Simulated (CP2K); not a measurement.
**C2H4O2 (acetic acid), step by step**

We compute energy and gradient (singlet C2H4O2, PBE/DZVP-MOLOPT-SR-GTH), then energy and forces (doublet [C2H4O2]+, UPBE/DZVP-MOLOPT-SR-GTH), then energy and gradient (singlet C2H4O2, PBE/DZVP-MOLOPT-SR-GTH), then energy and forces (doublet [C2H4O2]+, UPBE/DZVP-MOLOPT-SR-GTH), then energy and gradient (singlet C2H4O2, PBE/DZVP-MOLOPT-SR-GTH), then energy and forces (doublet [C2H4O2]+, UPBE/DZVP-MOLOPT-SR-GTH) of C2H4O2. The setting varied is the overall precision threshold. 

The calculation is run with CP2K 2026.2.

6 further runs of the same task are left out: 6 set aside as unsound or not needed.

## 1. The structure to begin with

C2H4O2: 8 atoms, total charge 0, spin state singlet. SMILES: `CC(=O)O`. The coordinates come from a PBE0-D4/def2-TZVP relaxation. This is one conformer, not always the lowest.

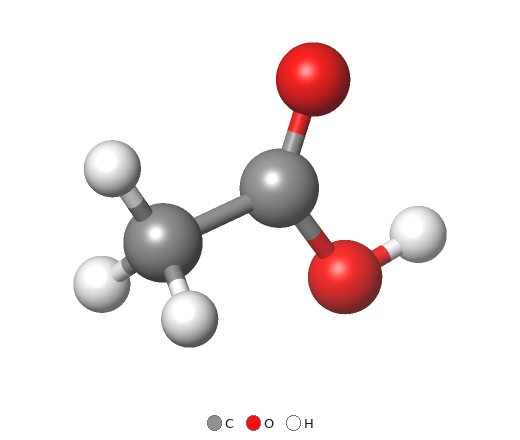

The structure, seen from a chosen angle (carbon grey, oxygen red, hydrogen white).

## 2. Energy and gradient at PBE/DZVP-MOLOPT-SR-GTH (core potential) (run 1)

Input file mol.inp:

```
&GLOBAL
  PROJECT_NAME mol
  RUN_TYPE ENERGY_FORCE
  PRINT_LEVEL MEDIUM
&END
&FORCE_EVAL
  METHOD Quickstep
  &DFT
    BASIS_SET_FILE_NAME BASIS_MOLOPT
    POTENTIAL_FILE_NAME GTH_POTENTIALS
    &QS
      METHOD GPW
      EPS_DEFAULT 1.0E-10
    &END
    ! plane-wave cutoff in Ry
    &MGRID
      CUTOFF 400
      REL_CUTOFF 50
      NGRIDS 4
    &END
    &POISSON
      PERIODIC NONE
      POISSON_SOLVER MULTIPOLE
    &END
    &SCF
      SCF_GUESS ATOMIC
      EPS_SCF 1.0E-06
      MAX_SCF 150
      ADDED_MOS 10
      &DIAGONALIZATION
        ALGORITHM STANDARD
      &END
      &MIXING
        METHOD PULAY_MIXING
        ALPHA 0.4
        NBUFFER 8
      &END
    &END
    ! functional
    &XC
      &XC_FUNCTIONAL PBE
      &END
    &END
    ! extra output
    &PRINT
      &MOMENTS
        PERIODIC F
        REFERENCE COM
        MAX_MOMENT 1
      &END
      &MO ON
        ENERGIES T
        OCCUPATION_NUMBERS T
        NDIGITS 6
        &EACH
          QS_SCF 0
        &END
        ADD_LAST NUMERIC
      &END
      &HIRSHFELD OFF
      &END
    &END
  &END
  ! structure
  &SUBSYS
    &CELL
      ABC 9.2 10.6 8.7
      PERIODIC NONE
    &END
    &COORD
      UNIT bohr
      C     -0.0274010     1.7576343    -0.4512666
      C      0.5527449    -0.8964861     0.3257888
      O      2.5951609    -1.7024543     0.8927066
      O     -1.5352135    -2.3506303     0.3246549
      H     -0.8568018     1.7659491    -2.3400479
      H     -1.4206961     2.5719173     0.8335582
      H      1.6950843     2.8750293    -0.4289678
      H     -1.0028777    -4.0211482     0.8431958
    &END
    &TOPOLOGY
      &CENTER_COORDINATES
      &END
    &END
    &KIND C
      BASIS_SET DZVP-MOLOPT-SR-GTH-q4
      POTENTIAL GTH-PBE-q4
    &END
    &KIND O
      BASIS_SET DZVP-MOLOPT-SR-GTH-q6
      POTENTIAL GTH-PBE-q6
    &END
    &KIND H
      BASIS_SET DZVP-MOLOPT-SR-GTH-q1
      POTENTIAL GTH-PBE-q1
    &END
  &END
  ! extra output
  &PRINT
    &FORCES ON
    &END
  &END
&END
```

Launch:

```
$ OMP_NUM_THREADS=2 cp2k.psmp -i mol.inp -o mol.out
```

The log of the run:

```text
CP2K| version string:                                       CP2K version 2026.2
[...]
 GLOBAL| Method name                                                        CP2K
[...]
 GLOBAL| Run type                                                   ENERGY_FORCE
[...]
 DFT| Spin restricted Kohn-Sham (RKS) calculation                            RKS
 DFT| Multiplicity                                                             1
[...]
 DFT| Charge                                                                   0
[...]
 FUNCTIONAL| PBE:
 QS| Method:                                                                 GPW
[...]
 QS| Density cutoff [a.u.]:                                                200.0
[...]
 QS| Relative density cutoff [a.u.]:                                        25.0
[...]
                             - Atoms:                                          8
[...]
                             - Spherical basis functions:                     72
[...]
 Number of electrons:                                                         24
[...]
     1 NoMix/Diag. 0.40E+00    1.0     0.98964917       -45.2052879575 -4.52E+01
[...]
    18 Pulay/Diag. 0.40E+00    1.2     0.00000043       -45.8228150141 -3.28E-06
  *** SCF run converged in    18 steps ***
[...]
  Overlap energy of the core charge distribution:               0.00000159135737
  Self energy of the core charge distribution:               -115.36432584700573
  Core Hamiltonian energy:                                     34.21118102335879
  Hartree energy:                                              47.27917595587157
  Exchange-correlation energy:                                -11.94884773765090
  Total energy:                                               -45.82281501406889
[...]
  Dipole moment [Debye]
    X= -0.1562685E+01 Y=  0.4521256E+00 Z= -0.3948440E+00  Total=      1.6740084
  Decoupling Energy:                                               0.0000208057
 ENERGY| Total FORCE_EVAL ( QS ) energy [hartree]            -45.822817245763169
[...]
```

Wall time 23 s (2 threads of Intel Xeon Platinum 8488C (Sapphire Rapids), shared host); peak memory 1.2 GiB.

## 3. The doublet cation: energy and forces at UPBE/DZVP-MOLOPT-SR-GTH (core potential) (run 2)

Input file gas.inp:

```
&FORCE_EVAL
 METHOD QUICKSTEP
 &DFT
  BASIS_SET_FILE_NAME BASIS_MOLOPT
  POTENTIAL_FILE_NAME GTH_POTENTIALS
  CHARGE 1
  MULTIPLICITY 2
  UNRESTRICTED_KOHN_SHAM T
  &QS
   METHOD GPW
   EPS_DEFAULT 1.0E-10
  &END QS
  &MGRID
   CUTOFF 400
   REL_CUTOFF 50
   NGRIDS 4
  &END MGRID
  &POISSON
   PERIODIC NONE
   POISSON_SOLVER MULTIPOLE
  &END POISSON
  &SCF
   SCF_GUESS ATOMIC
   EPS_SCF 1.0E-06
   MAX_SCF 40
   &OT ON
    MINIMIZER CG
    PRECONDITIONER FULL_SINGLE_INVERSE
   &END OT
   &OUTER_SCF
    EPS_SCF 1.0E-06
    MAX_SCF 10
   &END OUTER_SCF
  &END SCF
  &XC
   &XC_FUNCTIONAL PBE
   &END XC_FUNCTIONAL
  &END XC
  &PRINT
   &MOMENTS
    PERIODIC F
    REFERENCE COM
    MAX_MOMENT 1
   &END MOMENTS
   &MO_CUBES
    NLUMO 5
    NHOMO -1
    WRITE_CUBE F
   &END MO_CUBES
   &HIRSHFELD OFF
   &END HIRSHFELD
  &END PRINT
 &END DFT
 &SUBSYS
  &CELL
   ABC [angstrom] 9.2 10.6 8.7
   PERIODIC NONE
  &END CELL
  &COORD
   UNIT bohr
   C     -0.0274010     1.7576343    -0.4512666
   C      0.5527449    -0.8964861     0.3257888
   O      2.5951609    -1.7024543     0.8927066
   O     -1.5352135    -2.3506303     0.3246549
   H     -0.8568018     1.7659491    -2.3400479
   H     -1.4206961     2.5719173     0.8335582
   H      1.6950843     2.8750293    -0.4289678
   H     -1.0028777    -4.0211482     0.8431958
  &END COORD
  &TOPOLOGY
   &CENTER_COORDINATES
   &END CENTER_COORDINATES
  &END TOPOLOGY
  &KIND C
   BASIS_SET DZVP-MOLOPT-SR-GTH-q4
   POTENTIAL GTH-PBE-q4
  &END KIND
  &KIND O
   BASIS_SET DZVP-MOLOPT-SR-GTH-q6
   POTENTIAL GTH-PBE-q6
  &END KIND
  &KIND H
   BASIS_SET DZVP-MOLOPT-SR-GTH-q1
   POTENTIAL GTH-PBE-q1
  &END KIND
 &END SUBSYS
 &PRINT
  &FORCES ON
  &END FORCES
 &END PRINT
&END FORCE_EVAL

&GLOBAL
 PROJECT_NAME gas
 RUN_TYPE ENERGY_FORCE
 PRINT_LEVEL MEDIUM
&END GLOBAL
```

Launch:

```
$ OMP_NUM_THREADS=2 cp2k.psmp -i gas.inp > gas.out 2>&1
```

The log of the run:

```text
CP2K| version string:                                       CP2K version 2026.2
[...]
 GLOBAL| Method name                                                        CP2K
[...]
 GLOBAL| Run type                                                   ENERGY_FORCE
[...]
 DFT| Spin unrestricted (spin-polarized) Kohn-Sham calculation               UKS
 DFT| Multiplicity                                                             2
[...]
 DFT| Charge                                                                   1
[...]
 FUNCTIONAL| PBE:
 QS| Method:                                                                 GPW
[...]
 QS| Density cutoff [a.u.]:                                                200.0
[...]
 QS| Relative density cutoff [a.u.]:                                        25.0
[...]
                             - Atoms:                                          8
[...]
                             - Spherical basis functions:                     72
[...]
 Number of electrons:                                                         12
[...]
     1 OT CG       0.80E-01    1.5     0.11077879       -42.8643400060 -4.29E+01
[...]
    38 OT CG       0.21E+00    1.6     0.00000097       -45.4362852056 -2.43E-10
  *** SCF run converged in    38 steps ***
[...]
  Overlap energy of the core charge distribution:               0.00000159135737
  Self energy of the core charge distribution:               -115.36432584700573
  Core Hamiltonian energy:                                     33.72087203221236
  Hartree energy:                                              47.76805668004770
  Exchange-correlation energy:                                -11.56088966219331
  Total energy:                                               -45.43628520558160
[...]
  Dipole moment [Debye]
    X= -0.5216874E+00 Y=  0.4709894E+00 Z= -0.2195768E+00  Total=      0.7363441
[...]
 HOMO - LUMO gap [eV] :    1.443206
[...]
 ENERGY| Total FORCE_EVAL ( QS ) energy [hartree]            -45.436285205730933
[...]
```

It took 1.7 min on 2 threads of Intel Xeon Platinum 8488C (Sapphire Rapids), shared host; peak memory 0.97 GiB.

Runs 3 to 4 aren't shown in full; the table further down has their settings and results.

## 4. Energy and gradient at PBE/DZVP-MOLOPT-SR-GTH (core potential) (run 5)

Input file run.inp:

```
&FORCE_EVAL
    METHOD QS
    &DFT
        BASIS_SET_FILE_NAME BASIS_MOLOPT
        POTENTIAL_FILE_NAME GTH_POTENTIALS
        CHARGE 0
        MULTIPLICITY 1
        &QS
            METHOD GPW
            EPS_DEFAULT 1.0E-14
        &END QS
        &MGRID
            CUTOFF 400
            REL_CUTOFF 50
            NGRIDS 4
        &END MGRID
        &POISSON
            PERIODIC NONE
            POISSON_SOLVER MULTIPOLE
        &END POISSON
        &SCF
            SCF_GUESS ATOMIC
            EPS_SCF 1.0E-06
            MAX_SCF 150
            ADDED_MOS 10
            &DIAGONALIZATION
                ALGORITHM STANDARD
            &END DIAGONALIZATION
            &MIXING
                METHOD PULAY_MIXING
                ALPHA 0.4
                NBUFFER 8
            &END MIXING
        &END SCF
        &XC
            &XC_FUNCTIONAL PBE
            &END XC_FUNCTIONAL
        &END XC
        &PRINT
            &MOMENTS
                PERIODIC F
                REFERENCE COM
                MAX_MOMENT 1
            &END MOMENTS
            &MO ON
                ENERGIES T
                OCCUPATION_NUMBERS T
                NDIGITS 6
                &EACH
                    QS_SCF 0
                &END EACH
                ADD_LAST NUMERIC
            &END MO
            &HIRSHFELD OFF
            &END HIRSHFELD
        &END PRINT
    &END DFT
    &SUBSYS
        &CELL
            ABC [angstrom] 9.2 10.6 8.7
            PERIODIC NONE
        &END CELL
        &COORD
            UNIT bohr
            C     -0.0274010     1.7576343    -0.4512666
            C      0.5527449    -0.8964861     0.3257888
            O      2.5951609    -1.7024543     0.8927066
            O     -1.5352135    -2.3506303     0.3246549
            H     -0.8568018     1.7659491    -2.3400479
            H     -1.4206961     2.5719173     0.8335582
            H      1.6950843     2.8750293    -0.4289678
            H     -1.0028777    -4.0211482     0.8431958
        &END COORD
        &TOPOLOGY
            &CENTER_COORDINATES
            &END CENTER_COORDINATES
        &END TOPOLOGY
        &KIND C
            BASIS_SET DZVP-MOLOPT-SR-GTH-q4
            POTENTIAL GTH-PBE-q4
        &END KIND
        &KIND O
            BASIS_SET DZVP-MOLOPT-SR-GTH-q6
            POTENTIAL GTH-PBE-q6
        &END KIND
        &KIND H
            BASIS_SET DZVP-MOLOPT-SR-GTH-q1
            POTENTIAL GTH-PBE-q1
        &END KIND
    &END SUBSYS
    &PRINT
        &FORCES ON
        &END FORCES
    &END PRINT
&END FORCE_EVAL
&GLOBAL
    PROJECT run
    RUN_TYPE ENERGY_FORCE
    PRINT_LEVEL MEDIUM
&END GLOBAL
```

Launch:

```
$ OMP_NUM_THREADS=2 cp2k.psmp run.inp > run.out
```

The log of the run:

```text
CP2K| version string:                                       CP2K version 2026.2
[...]
 GLOBAL| Method name                                                        CP2K
[...]
 GLOBAL| Run type                                                   ENERGY_FORCE
[...]
 DFT| Spin restricted Kohn-Sham (RKS) calculation                            RKS
 DFT| Multiplicity                                                             1
[...]
 DFT| Charge                                                                   0
[...]
 FUNCTIONAL| PBE:
 QS| Method:                                                                 GPW
[...]
 QS| Density cutoff [a.u.]:                                                200.0
[...]
 QS| Relative density cutoff [a.u.]:                                        25.0
[...]
                             - Atoms:                                          8
[...]
                             - Spherical basis functions:                     72
[...]
 Number of electrons:                                                         24
[...]
     1 NoMix/Diag. 0.40E+00    0.9     0.98964916       -45.2052879499 -4.52E+01
[...]
    18 Pulay/Diag. 0.40E+00    1.3     0.00000043       -45.8228150028 -3.28E-06
  *** SCF run converged in    18 steps ***
[...]
  Overlap energy of the core charge distribution:               0.00000159135737
  Self energy of the core charge distribution:               -115.36432584700573
  Core Hamiltonian energy:                                     34.21118101813209
  Hartree energy:                                              47.27917597067182
  Exchange-correlation energy:                                -11.94884773591163
  Total energy:                                               -45.82281500275608
[...]
  Dipole moment [Debye]
    X= -0.1562685E+01 Y=  0.4521256E+00 Z= -0.3948440E+00  Total=      1.6740084
  Decoupling Energy:                                               0.0000208057
 ENERGY| Total FORCE_EVAL ( QS ) energy [hartree]            -45.822817234451747
[...]
```

Wall time 23 s (2 threads of Intel Xeon Platinum 8488C (Sapphire Rapids), shared host); peak memory 1.2 GiB.

## 5. The doublet cation: energy and forces at UPBE/DZVP-MOLOPT-SR-GTH (core potential) (run 6)

Input file job.inp:

```
&GLOBAL
   PROJECT_NAME job
   RUN_TYPE ENERGY_FORCE
   PRINT_LEVEL MEDIUM
&END GLOBAL
&FORCE_EVAL
   METHOD QS
   &DFT
      BASIS_SET_FILE_NAME BASIS_MOLOPT
      POTENTIAL_FILE_NAME GTH_POTENTIALS
      CHARGE 1
      MULTIPLICITY 2
      LSD T
      # Quickstep
      &QS
         METHOD GPW
         EPS_DEFAULT 1.0E-14
      &END QS
      # real-space grids
      &MGRID
         CUTOFF 400
         REL_CUTOFF 50
         NGRIDS 4
      &END MGRID
      # isolated system
      &POISSON
         PERIODIC NONE
         POISSON_SOLVER MULTIPOLE
      &END POISSON
      &SCF
         SCF_GUESS ATOMIC
         EPS_SCF 1.0E-06
         MAX_SCF 40
         &OT
            MINIMIZER CG
            PRECONDITIONER FULL_SINGLE_INVERSE
         &END OT
         &OUTER_SCF
            EPS_SCF 1.0E-06
            MAX_SCF 10
         &END OUTER_SCF
      &END SCF
      # functional
      &XC
         &XC_FUNCTIONAL PBE
         &END XC_FUNCTIONAL
      &END XC
      # extra output
      &PRINT
         &MOMENTS
            PERIODIC F
            REFERENCE COM
            MAX_MOMENT 1
         &END MOMENTS
         &MO_CUBES
            NLUMO 5
            NHOMO -1
            WRITE_CUBE F
         &END MO_CUBES
         &HIRSHFELD OFF
         &END HIRSHFELD
      &END PRINT
   &END DFT
   &SUBSYS
      # vacuum box
      &CELL
         ABC 9.2 10.6 8.7
         PERIODIC NONE
      &END CELL
      &COORD
         UNIT bohr
         C     -0.0274010     1.7576343    -0.4512666
         C      0.5527449    -0.8964861     0.3257888
         O      2.5951609    -1.7024543     0.8927066
         O     -1.5352135    -2.3506303     0.3246549
         H     -0.8568018     1.7659491    -2.3400479
         H     -1.4206961     2.5719173     0.8335582
         H      1.6950843     2.8750293    -0.4289678
         H     -1.0028777    -4.0211482     0.8431958
      &END COORD
      &TOPOLOGY
         &CENTER_COORDINATES
         &END CENTER_COORDINATES
      &END TOPOLOGY
      &KIND C
         BASIS_SET DZVP-MOLOPT-SR-GTH-q4
         POTENTIAL GTH-PBE-q4
      &END KIND
      &KIND O
         BASIS_SET DZVP-MOLOPT-SR-GTH-q6
         POTENTIAL GTH-PBE-q6
      &END KIND
      &KIND H
         BASIS_SET DZVP-MOLOPT-SR-GTH-q1
         POTENTIAL GTH-PBE-q1
      &END KIND
   &END SUBSYS
   # extra output
   &PRINT
      &FORCES ON
      &END FORCES
   &END PRINT
&END FORCE_EVAL
```

Launch:

```
$ OMP_NUM_THREADS=2 cp2k.psmp -i job.inp > job.out 2>&1
```

The log of the run:

```text
CP2K| version string:                                       CP2K version 2026.2
[...]
 GLOBAL| Method name                                                        CP2K
[...]
 GLOBAL| Run type                                                   ENERGY_FORCE
[...]
 DFT| Spin unrestricted (spin-polarized) Kohn-Sham calculation               UKS
 DFT| Multiplicity                                                             2
[...]
 DFT| Charge                                                                   1
[...]
 FUNCTIONAL| PBE:
 QS| Method:                                                                 GPW
[...]
 QS| Density cutoff [a.u.]:                                                200.0
[...]
 QS| Relative density cutoff [a.u.]:                                        25.0
[...]
                             - Atoms:                                          8
[...]
                             - Spherical basis functions:                     72
[...]
 Number of electrons:                                                         12
[...]
     1 OT CG       0.80E-01    1.8     0.11077879       -42.8643399990 -4.29E+01
[...]
    38 OT CG       0.21E+00    2.0     0.00000095       -45.4362851948 -2.37E-10
  *** SCF run converged in    38 steps ***
[...]
  Overlap energy of the core charge distribution:               0.00000159135737
  Self energy of the core charge distribution:               -115.36432584700573
  Core Hamiltonian energy:                                     33.72087174686418
  Hartree energy:                                              47.76805692860106
  Exchange-correlation energy:                                -11.56088961461220
  Total energy:                                               -45.43628519479532
[...]
  Dipole moment [Debye]
    X= -0.5216877E+00 Y=  0.4709891E+00 Z= -0.2195770E+00  Total=      0.7363443
[...]
 HOMO - LUMO gap [eV] :    1.443206
[...]
 ENERGY| Total FORCE_EVAL ( QS ) energy [hartree]            -45.436285194945953
[...]
```

Wall time 1.8 min (2 threads of Intel Xeon Platinum 8488C (Sapphire Rapids), shared host); peak memory 0.97 GiB.

## 6. Overview of the runs

| run | level | overall precision threshold | iteration cap | partner | energy (Eh) | HOMO energy (eV) | LUMO energy (eV) | wall time |
| --- | --- | --- | --- | --- | --- | --- | --- | --- |
| 1 | PBE/DZVP-MOLOPT-SR-GTH (core potential) | 1e-10 | 150 | base | -45.822817 | -6.40 | -0.88 | 23 s |
| 2 | UPBE/DZVP-MOLOPT-SR-GTH (core potential) | 1e-10 | 40 | cation | -45.436285 | -15.90 | -14.46 | 1.7 min |
| 3 | PBE/DZVP-MOLOPT-SR-GTH (core potential) | 1e-12 | 150 | base | -45.822817 | -6.40 | -0.88 | 23 s |
| 4 | UPBE/DZVP-MOLOPT-SR-GTH (core potential) | 1e-12 | 40 | cation | -45.436285 | -15.90 | -14.46 | 1.8 min |
| 5 | PBE/DZVP-MOLOPT-SR-GTH (core potential) | 1e-14 | 150 | base | -45.822817 | -6.40 | -0.88 | 23 s |
| 6 | UPBE/DZVP-MOLOPT-SR-GTH (core potential) | 1e-14 | 40 | cation | -45.436285 | -15.90 | -14.46 | 1.8 min |

## 7. Summary of results

| quantity | value |
| --- | --- |
| doublet cation, run 6: total energy | -45.43629 Eh |
| doublet cation, run 6: HOMO energy (highest over α and β) | -15.90 eV |
| doublet cation, run 6: LUMO energy (lowest over α and β) | -14.46 eV |
| doublet cation, run 6: ⟨S²⟩ | 0.754 |
| doublet cation, run 6: largest force on an atom | 4.982 eV/Å |
| vertical ionisation energy (to the doublet cation) | 10.518 eV |

In words: Removing an electron at fixed nuclei costs 10.52 eV (1015 kJ/mol). The negative HOMO energy of the first species, 6.40 eV, lies 4.12 eV below that difference. All runs together took 6.4 min, the longest 1.8 min.
